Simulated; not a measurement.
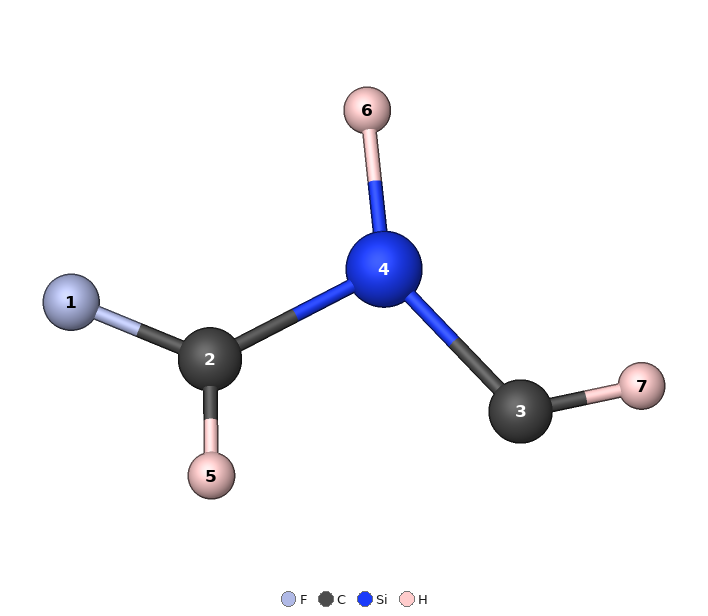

The computed structure is the end point of a PBE0-D4/def2-TZVP optimisation. No frequency run is at hand to confirm it as a minimum.

### What is the geometry at C3?

C3 has 2 neighbours (Si4 at 1.76, H7 at 1.10 Å); the arrangement is bent.

### Describe the coordination of atom 4.

Si4 has 3 neighbours (C2 at 1.77, C3 at 1.76, H6 at 1.49 Å); the arrangement is trigonal planar.

### Describe the coordination of atom 2.

C2 has 3 neighbours (F1 at 1.31, Si4 at 1.77, H5 at 1.09 Å); the arrangement is trigonal planar.

### What is the dihedral angle F1–C2–Si4–C3?

180° in size, that is anti.

Cost: a run of the PBE0-D4/def2-TZVP calculation behind this (7 atoms in its input) took 25 s of wall time on 2 threads of Arm Neoverse V2. The host was shared with other jobs. The program was a development build.
